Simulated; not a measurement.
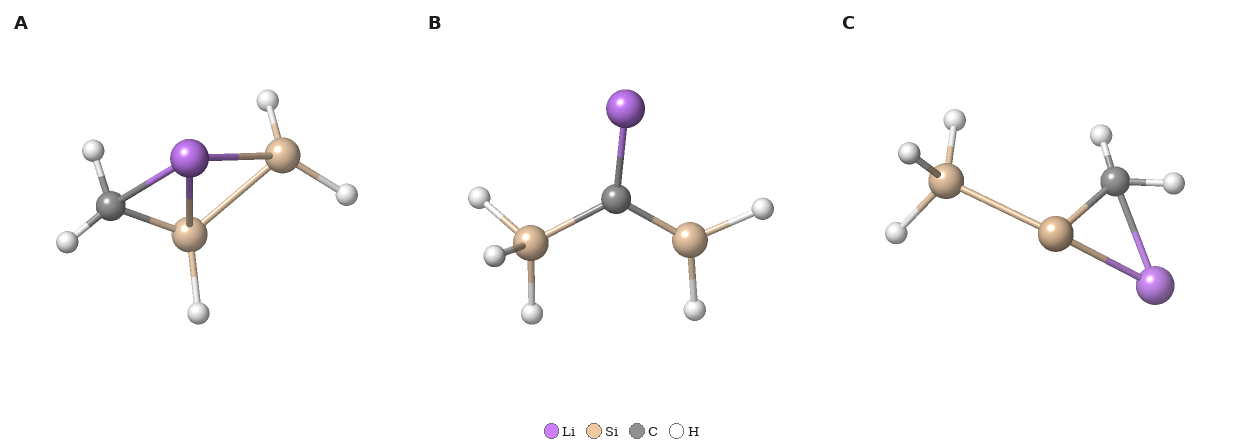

3 stationary structures of one formula. Geometries: PBE0-D4/def2-TZVP. Electronic energies: RHF-CCSD(T) (frozen core)/def2-TZVPP, without zero-point energy. No frequency run is at hand to confirm each as a minimum. Each is one conformer, not always the lowest.

Which is lowest in energy, and by how much?

Answer. A is lowest; C lies 12.8 kJ/mol above it, B lies 35.2 kJ/mol above it.

Cost: 3 timed runs behind this (CCSD(T)/def2-TZVPP; inputs of 9 atoms) took 60 to 64 s of wall time each, on 2 threads of Arm Neoverse V1. The hosts were shared, so the times are rough. The program was a development build.
